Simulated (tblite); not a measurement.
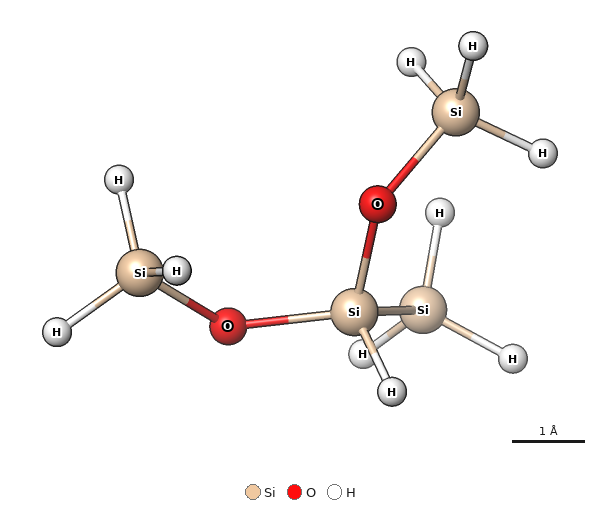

*The starting structure (ball-and-stick view, seen at a tilt).*

Bond lengths as drawn: H–Si 1.40 to 1.45 Å, O–Si 1.77 to 1.80 Å and Si–Si 2.21 Å.

## Geometry relaxation of Si4H10O2 (part 1 of 2)

- system: Si4H10O2, SMILES [SiH3]O[SiH]([SiH3])O[SiH3]
- method: GFN2-xTB geometry optimisation, gas phase (tblite 0.8.0)

### Input
```
{"job": {"kind": "relax", "xc": "GFN2-xTB", "basis": "xTB"}, "charge": 0, "multiplicity": 1}
Si     0.068430    -0.906716     1.016140
Si    -0.167799     0.089662    -0.946666
O      0.734546     0.211730     2.208174
Si     1.295361     1.854037     1.835063
O     -1.505220    -1.491316     1.588537
Si    -2.022980    -1.538376     3.307909
H      0.968660    -2.033691     0.883380
H     -0.218768     1.493047    -0.735041
H      0.966746    -0.211804    -1.754595
H     -1.343199    -0.345591    -1.573456
H      2.010148     2.369222     2.945841
H      2.126915     1.819067     0.700656
H      0.171076     2.701658     1.588578
H     -0.898524    -1.841450     4.099989
H     -2.573797    -0.286195     3.648767
H     -2.990590    -2.565791     3.422825
```

The first line tells a small driver script what to run in tblite; the rest is the geometry in Å.

Machine: 1 CPU thread, shared host.

Command:
```bash
OMP_NUM_THREADS=1 python <driver script> task.json out
```

### Log
```
step      E/eV     max force
  0    -552.59638    3.528
  1    -553.26713    2.267
  2    -553.62476    1.167
  3    -553.68754    0.731
  4    -553.81286    1.110
  5    -553.87811    1.061
  6    -553.96975    0.606
  7    -554.01174    0.551
  8    -554.04116    0.481
  9    -554.06577    0.373
 10    -554.08726    0.421
 11    -554.10551    0.345
 12    -554.12098    0.322
 13    -554.13520    0.262
 14    -554.14600    0.280
 15    -554.15389    0.205
 16    -554.15950    0.189
 17    -554.16394    0.173
 18    -554.16904    0.193
 19    -554.17494    0.204
 20    -554.18055    0.185
 21    -554.18570    0.164
 22    -554.19095    0.185
 23    -554.19600    0.183
 24    -554.20084    0.188
 25    -554.20644    0.159
 26    -554.21443    0.293
 27    -554.22639    0.404
 28    -554.24167    0.372
 29    -554.25427    0.243
 30    -554.26017    0.163
 31    -554.26344    0.175
 32    -554.26762    0.211
 33    -554.27257    0.190
 34    -554.27653    0.127
 35    -554.27850    0.111
 36    -554.28051    0.125
 37    -554.28253    0.129
 38    -554.28692    0.111
 39    -554.28907    0.107
 40    -554.29102    0.086
 41    -554.29227    0.105
 42    -554.29387    0.114
 43    -554.29544    0.096
 44    -554.29683    0.082
 45    -554.29770    0.060
 46    -554.29826    0.051
 47    -554.29866    0.045
 48    -554.29908    0.070
 49    -554.29962    0.073
 50    -554.30043    0.077
 51    -554.30105    0.063
 52    -554.30151    0.041
 53    -554.30172    0.042
 54    -554.30185    0.042
 55    -554.30203    0.037
 56    -554.30230    0.052
 57    -554.30266    0.058
 58    -554.30296    0.039
 59    -554.30312    0.029
 60    -554.30321    0.022
 61    -554.30330    0.028
 62    -554.30341    0.037
 63    -554.30357    0.037
 64    -554.30376    0.040
 65    -554.30395    0.035
 66    -554.30411    0.032
 67    -554.30425    0.027
 68    -554.30438    0.031
 69    -554.30457    0.036
 70    -554.30489    0.051
 71    -554.30548    0.094
 72    -554.30634    0.099
 73    -554.30749    0.072
 74    -554.30803    0.051
 75    -554.30840    0.045
 76    -554.30883    0.058
 77    -554.30980    0.087
 78    -554.31078    0.155
 79    -554.31302    0.136
 80    -554.31492    0.099
 81    -554.31621    0.073
 82    -554.31673    0.103
 83    -554.31752    0.071
 84    -554.31864    0.077
 85    -554.32007    0.126
 86    -554.32238    0.196
 87    -554.32492    0.193
 88    -554.32644    0.126
 89    -554.32789    0.099
 90    -554.32837    0.062
 91    -554.32876    0.049
 92    -554.32917    0.049
 93    -554.32975    0.060
 94    -554.33038    0.056
 95    -554.33090    0.040
 96    -554.33119    0.029
 97    -554.33132    0.027
 98    -554.33141    0.024
 99    -554.33150    0.024
100    -554.33159    0.024
101    -554.33169    0.026
102    -554.33178    0.026
103    -554.33185    0.022
104    -554.33191    0.027
105    -554.33198    0.030
106    -554.33207    0.029
107    -554.33219    0.030
108    -554.33231    0.028
109    -554.33243    0.028
110    -554.33257    0.031
111    -554.33278    0.048
112    -554.33307    0.058
113    -554.33340    0.049
114    -554.33368    0.052
115    -554.33390    0.043
116    -554.33412    0.039
117    -554.33437    0.051
118    -554.33462    0.047
119    -554.33486    0.039
120    -554.33510    0.040
121    -554.33535    0.046
122    -554.33558    0.053
123    -554.33578    0.041
124    -554.33593    0.057
125    -554.33614    0.048
126    -554.33636    0.047
127    -554.33656    0.032
128    -554.33668    0.029
129    -554.33680    0.027
130    -554.33691    0.024
131    -554.33703    0.023
132    -554.33713    0.024
133    -554.33723    0.025
134    -554.33732    0.037
135    -554.33743    0.037
136    -554.33758    0.042
137    -554.33778    0.041
138    -554.33795    0.027
139    -554.33806    0.033
140    -554.33816    0.032
141    -554.33826    0.038
142    -554.33840    0.031
143    -554.33848    0.021
144    -554.33853    0.016
145    -554.33857    0.021
146    -554.33863    0.026
147    -554.33870    0.023
148    -554.33877    0.014
149    -554.33881    0.012
150    -554.33883    0.012
151    -554.33886    0.014
152    -554.33890    0.014
153    -554.33894    0.016
154    -554.33897    0.013
155    -554.33899    0.014
156    -554.33903    0.021
157    -554.33908    0.027
158    -554.33916    0.029
159    -554.33924    0.026
160    -554.33934    0.028
161    -554.33945    0.034
162    -554.33958    0.035
163    -554.33973    0.035
164    -554.33986    0.039
165    -554.34000    0.042
166    -554.34015    0.037
167    -554.34030    0.026
168    -554.34040    0.024
169    -554.34047    0.017
170    -554.34053    0.021
171    -554.34060    0.025
172    -554.34068    0.025
173    -554.34074    0.019
174    -554.34077    0.012
175    -554.34079    0.013
176    -554.34080    0.012
177    -554.34081    0.010
178    -554.34082    0.011
179    -554.34083    0.009
180    -554.34084    0.005
```

### Trajectory as extended XYZ (Å, eV, eV/Å), 27 frames, from step=0 to step=180
```
16
Properties=species:S:1:pos:R:3:forces:R:3 step=0 energy=-552.59638
Si    0.0684   -0.9067    1.0161   -1.5340   0.1130   3.1750
Si   -0.1678    0.0897   -0.9467    0.0720   0.1080   0.2870
O     0.7345    0.2117    2.2082   -0.0030   0.9800  -2.3040
Si    1.2954    1.8540    1.8351   -1.3370  -2.6470   1.0630
O    -1.5052   -1.4913    1.5885    1.8410   0.9050   1.9680
Si   -2.0230   -1.5384    3.3079    0.9810   0.0000  -3.2020
H     0.9687   -2.0337    0.8834    0.1740  -0.2650   0.4920
H    -0.2188    1.4930   -0.7350   -0.0810   1.0900  -0.1980
H     0.9667   -0.2118   -1.7546    0.6580  -0.1210  -0.6420
H    -1.3432   -0.3456   -1.5735   -1.1720  -0.3480  -0.9050
H     2.0101    2.3692    2.9458    0.4210  -0.0080   0.8970
H     2.1269    1.8191    0.7007    0.7550  -0.1960  -1.0330
H     0.1711    2.7017    1.5886   -0.6640   0.2950  -0.0950
H    -0.8985   -1.8414    4.1000    0.9780  -0.2420   0.5990
H    -2.5738   -0.2862    3.6488   -0.4250   1.0890   0.1190
H    -2.9906   -2.5658    3.4228   -0.6630  -0.7530  -0.2200
16
Properties=species:S:1:pos:R:3:forces:R:3 step=7 energy=-554.01174
Si    0.0545   -0.8800    1.0733   -0.0400   0.0930   0.2210
Si   -0.2375    0.0913   -0.9474   -0.0130   0.1250  -0.2670
O     0.7195    0.2901    2.0025    0.0460  -0.3080   0.1610
Si    1.2694    1.7996    1.8485    0.0640   0.1760   0.0660
O    -1.2839   -1.3781    1.8364   -0.2160  -0.0510  -0.3730
Si   -1.9777   -1.5277    3.2938    0.0850   0.0220  -0.0470
H     0.9429   -2.0249    1.1080    0.2730  -0.1690   0.1630
H    -0.2454    1.5638   -0.8315   -0.1260  -0.1250  -0.1550
H     0.9477   -0.2056   -1.7724   -0.1040   0.0010  -0.0330
H    -1.4151   -0.3431   -1.6923   -0.0920   0.0360  -0.1300
H     1.9878    2.2111    3.0439   -0.0070  -0.1950   0.1660
H     2.1402    1.7548    0.6896    0.2350   0.1250  -0.2150
H     0.1150    2.6506    1.6150   -0.1380   0.1940   0.0040
H    -0.8490   -1.8562    4.1272    0.1380  -0.1160   0.5210
H    -2.5707   -0.2371    3.5776   -0.1470   0.2140   0.1210
H    -2.9768   -2.5912    3.2638    0.0420  -0.0220  -0.2030
16
Properties=species:S:1:pos:R:3:forces:R:3 step=14 energy=-554.14600
Si    0.0758   -0.8858    1.0842   -0.0960   0.1080  -0.0870
Si   -0.2801    0.0674   -0.9719    0.0310   0.1010  -0.2300
O     0.7600    0.2807    2.0016   -0.0160  -0.0180  -0.0540
Si    1.2812    1.8090    1.8452    0.0250  -0.0260   0.1270
O    -1.3004   -1.3568    1.8113    0.1040   0.0660   0.0760
Si   -1.9272   -1.5014    3.3081   -0.0570  -0.0250  -0.1320
H     0.9892   -2.0126    1.2375    0.0940  -0.0550   0.0030
H    -0.3146    1.5555   -0.9273   -0.0710  -0.2710   0.0070
H     0.9094   -0.2101   -1.8114   -0.1740  -0.0190   0.0550
H    -1.4571   -0.3237   -1.7705    0.1070  -0.0170   0.1260
H     1.9602    2.0767    3.1088   -0.0070  -0.0180  -0.0120
H     2.1768    1.8049    0.6843   -0.0060   0.1200   0.0550
H     0.1136    2.6727    1.6371    0.1020   0.0060   0.0170
H    -0.8813   -1.8676    4.2645   -0.0810   0.0690  -0.0170
H    -2.5753   -0.2250    3.5965    0.0490   0.0380   0.0840
H    -2.9093   -2.5663    3.1380   -0.0030  -0.0580  -0.0180
16
Properties=species:S:1:pos:R:3:forces:R:3 step=21 energy=-554.18570
Si    0.0949   -0.8852    1.0489   -0.0640   0.0010   0.1500
Si   -0.2921    0.0378   -1.0062   -0.0300   0.0110  -0.0810
O     0.7742    0.2778    1.9681    0.0980   0.1260  -0.0400
Si    1.3015    1.8048    1.8836    0.0530   0.1230   0.0290
O    -1.2731   -1.3186    1.8117   -0.0620  -0.0300   0.0910
Si   -1.9462   -1.4925    3.2845   -0.0080   0.0020   0.0150
H     1.0221   -1.9937    1.2558    0.0470  -0.0890  -0.0660
H    -0.3834    1.5067   -0.9535    0.0070  -0.0010   0.0040
H     0.8717   -0.2434   -1.8598   -0.0230  -0.0120  -0.0470
H    -1.4780   -0.3628   -1.7661   -0.0490  -0.1170   0.0120
H     1.9674    2.0245    3.1638   -0.0250  -0.0330  -0.0370
H     2.1939    1.8990    0.7217    0.0310   0.0020   0.0850
H     0.1609    2.6982    1.6612    0.0120  -0.0120   0.0810
H    -0.9445   -1.8349    4.2992   -0.0260  -0.0230  -0.0900
H    -2.5542   -0.2073    3.6463   -0.0260  -0.0910  -0.0930
H    -2.8942   -2.5928    3.0770    0.0640   0.1430  -0.0120
16
Properties=species:S:1:pos:R:3:forces:R:3 step=28 energy=-554.24167
Si    0.1354   -0.8544    1.0405    0.1700  -0.2080  -0.2170
Si   -0.3550   -0.0601   -1.0657   -0.0600  -0.2500   0.2700
O     0.8821    0.3501    1.8365    0.0130   0.0820   0.0520
Si    1.3790    1.8881    1.9693   -0.0160  -0.1850  -0.0850
O    -1.2177   -1.2560    1.8463    0.1100   0.0870   0.0090
Si   -1.9738   -1.4631    3.2682    0.0960   0.0430  -0.0530
H     1.0692   -1.9930    1.2098   -0.1960   0.2360   0.0100
H    -0.5062    1.3911   -1.0159   -0.0510   0.2320  -0.0930
H     0.7437   -0.3183   -1.9990    0.0750  -0.0210  -0.0440
H    -1.5552   -0.5840   -1.7259   -0.0330  -0.0190   0.0260
H     1.9919    1.9154    3.2939   -0.0040   0.0760  -0.0240
H     2.3197    2.1044    0.8627   -0.0080   0.0330   0.1000
H     0.2250    2.7801    1.8198    0.0430  -0.0210   0.0690
H    -1.0280   -1.8334    4.3159    0.0610  -0.0530   0.0270
H    -2.6067   -0.1988    3.6379   -0.0620   0.0090  -0.0790
H    -2.8824   -2.5507    2.9419   -0.1380  -0.0430   0.0330
16
Properties=species:S:1:pos:R:3:forces:R:3 step=35 energy=-554.27850
Si    0.2083   -0.8236    0.9894   -0.0170   0.0250   0.0050
Si   -0.4483   -0.1709   -1.1141    0.0000   0.0120   0.0470
O     0.9946    0.4258    1.6706    0.0580   0.0250  -0.0380
Si    1.4606    1.9238    2.0591    0.0070  -0.0260  -0.0140
O    -1.0897   -1.1360    1.9137   -0.0450  -0.0200  -0.0530
Si   -1.9763   -1.4342    3.2343    0.0160   0.0270   0.0060
H     1.1055   -1.9589    1.2132    0.0390   0.0360  -0.0200
H    -0.6752    1.2849   -1.1510   -0.0790  -0.0310  -0.0710
H     0.5955   -0.4063   -2.1252    0.0060  -0.0300   0.0530
H    -1.6506   -0.8244   -1.6595    0.0430   0.0590   0.0830
H     2.0026    1.8089    3.4073    0.0580   0.0030   0.0510
H     2.4542    2.3322    1.0632   -0.0050  -0.0530   0.0230
H     0.3183    2.8351    2.0272   -0.0750  -0.0210  -0.0180
H    -1.1049   -1.8550    4.3352   -0.0440  -0.0070  -0.0620
H    -2.6791   -0.1965    3.5719    0.0170   0.0120  -0.0250
H    -2.8943   -2.4872    2.8009    0.0220  -0.0090   0.0310
16
Properties=species:S:1:pos:R:3:forces:R:3 step=42 energy=-554.29387
Si    0.2246   -0.8127    0.9837   -0.0130   0.1090   0.0290
Si   -0.4626   -0.1657   -1.1078   -0.0300   0.0040   0.0040
O     1.0377    0.4318    1.6437    0.0090   0.0200   0.0430
Si    1.4733    1.9245    2.0857    0.0380  -0.0380  -0.0220
O    -1.0830   -1.1195    1.8983   -0.0080  -0.0330  -0.0200
Si   -1.9780   -1.4233    3.2126    0.0120   0.0010   0.0140
H     1.1342   -1.9354    1.2113    0.0120  -0.0170  -0.0210
H    -0.7531    1.2757   -1.2303    0.0160  -0.0550   0.0060
H     0.5859   -0.4399   -2.1038   -0.0270   0.0060   0.0100
H    -1.6706   -0.8454   -1.5974    0.0160  -0.0110   0.0170
H     2.0285    1.8122    3.4334   -0.0150  -0.0230  -0.0050
H     2.4784    2.3419    1.1057   -0.0210  -0.0010   0.0170
H     0.3062    2.8065    2.0557   -0.0200  -0.0210  -0.0050
H    -1.1151   -1.8691    4.3099   -0.0300   0.0470  -0.0420
H    -2.6831   -0.1817    3.5282    0.0330   0.0080   0.0100
H    -2.9022   -2.4822    2.8072    0.0270   0.0010  -0.0340
16
Properties=species:S:1:pos:R:3:forces:R:3 step=49 energy=-554.29962
Si    0.2502   -0.7745    0.9760   -0.0200  -0.0220  -0.0130
Si   -0.4995   -0.2045   -1.1148    0.0000   0.0250  -0.0060
O     1.0892    0.4657    1.6059   -0.0260  -0.0290   0.0050
Si    1.5092    1.9359    2.1264   -0.0220  -0.0040   0.0650
O    -1.0490   -1.0897    1.8994    0.0030   0.0140   0.0110
Si   -1.9828   -1.4042    3.1834   -0.0110  -0.0140   0.0010
H     1.1558   -1.9049    1.1894    0.0160   0.0040  -0.0070
H    -0.8343    1.2191   -1.2911    0.0010  -0.0100   0.0180
H     0.5238   -0.4825   -2.1341   -0.0080  -0.0090   0.0050
H    -1.6989   -0.9371   -1.5426    0.0020  -0.0160   0.0120
H     2.0384    1.7629    3.4777    0.0030  -0.0160   0.0020
H     2.5191    2.4166    1.1880    0.0320  -0.0060  -0.0370
H     0.3297    2.7988    2.1221   -0.0410   0.0140  -0.0040
H    -1.1530   -1.8554    4.3006    0.0100   0.0170  -0.0110
H    -2.6859   -0.1630    3.5077    0.0170  -0.0060  -0.0240
H    -2.8911   -2.4659    2.7419    0.0440   0.0560  -0.0160
16
Properties=species:S:1:pos:R:3:forces:R:3 step=56 energy=-554.30230
Si    0.2611   -0.7645    0.9658    0.0220  -0.0010   0.0080
Si   -0.5177   -0.2190   -1.1175   -0.0080   0.0000  -0.0160
O     1.0977    0.4755    1.5970    0.0080   0.0090  -0.0090
Si    1.5142    1.9343    2.1512   -0.0280   0.0290   0.0330
O    -1.0289   -1.0678    1.9016    0.0070  -0.0060  -0.0120
Si   -1.9762   -1.3889    3.1710   -0.0130   0.0100  -0.0210
H     1.1740   -1.8891    1.1740    0.0130  -0.0170  -0.0020
H    -0.8731    1.1971   -1.3082   -0.0050  -0.0100   0.0090
H     0.4929   -0.5063   -2.1459    0.0000   0.0020  -0.0100
H    -1.7097   -0.9843   -1.5093    0.0020   0.0100   0.0020
H     2.0424    1.7322    3.5005   -0.0180  -0.0010  -0.0220
H     2.5313    2.4343    1.2256   -0.0130  -0.0210   0.0000
H     0.3277    2.7941    2.1525    0.0250  -0.0200   0.0090
H    -1.1604   -1.8398    4.2950    0.0300  -0.0110   0.0280
H    -2.6809   -0.1493    3.4862   -0.0140   0.0330   0.0000
H    -2.8734   -2.4409    2.6966   -0.0080  -0.0050   0.0010
16
Properties=species:S:1:pos:R:3:forces:R:3 step=63 energy=-554.30357
Si    0.2798   -0.7599    0.9586   -0.0150  -0.0220  -0.0020
Si   -0.5270   -0.2356   -1.1212   -0.0060  -0.0030  -0.0060
O     1.1109    0.4882    1.5789    0.0000   0.0060  -0.0010
Si    1.5140    1.9356    2.1733    0.0010  -0.0150  -0.0330
O    -1.0082   -1.0577    1.9002    0.0080  -0.0060   0.0160
Si   -1.9714   -1.3715    3.1604    0.0170   0.0090  -0.0270
H     1.1943   -1.8856    1.1646   -0.0020   0.0140   0.0050
H    -0.9068    1.1729   -1.3159    0.0050   0.0060   0.0070
H     0.4669   -0.5201   -2.1668    0.0000   0.0050  -0.0010
H    -1.7199   -1.0121   -1.4878    0.0040  -0.0020   0.0020
H     2.0349    1.7075    3.5187   -0.0020  -0.0030   0.0190
H     2.5341    2.4415    1.2550   -0.0020   0.0100   0.0110
H     0.3289    2.7935    2.1861   -0.0060  -0.0050   0.0070
H    -1.1649   -1.8282    4.2920   -0.0020   0.0110  -0.0030
H    -2.6808   -0.1303    3.4690    0.0160   0.0000  -0.0090
H    -2.8638   -2.4208    2.6709   -0.0140  -0.0040   0.0160
16
Properties=species:S:1:pos:R:3:forces:R:3 step=70 energy=-554.30489
Si    0.3031   -0.7541    0.9414    0.0190  -0.0200  -0.0100
Si   -0.5477   -0.2605   -1.1294    0.0430   0.0140   0.0250
O     1.1321    0.5080    1.5361   -0.0080   0.0080  -0.0090
Si    1.5165    1.9302    2.1993    0.0260  -0.0110  -0.0050
O    -0.9689   -1.0525    1.9025   -0.0040  -0.0170  -0.0220
Si   -1.9650   -1.3472    3.1384    0.0190  -0.0050   0.0390
H     1.2290   -1.8695    1.1544   -0.0080   0.0100  -0.0060
H    -0.9542    1.1404   -1.3229   -0.0020   0.0080  -0.0020
H     0.4254   -0.5370   -2.1966   -0.0080   0.0020   0.0050
H    -1.7345   -1.0624   -1.4501   -0.0250  -0.0150  -0.0220
H     2.0156    1.6645    3.5479    0.0090  -0.0140  -0.0090
H     2.5472    2.4703    1.3106   -0.0330   0.0070   0.0360
H     0.3236    2.7751    2.2450   -0.0120   0.0080  -0.0230
H    -1.1740   -1.8006    4.2827   -0.0190   0.0060   0.0030
H    -2.6620   -0.0944    3.4249   -0.0010   0.0050  -0.0050
H    -2.8652   -2.3927    2.6517    0.0050   0.0140   0.0050
```

Time and hardware: the GFN2-xTB geometry optimisation behind this (16 atoms in its input) took 5.3 s (wall time) on one thread of Arm Neoverse V1. The machine was shared, so the time is rough.
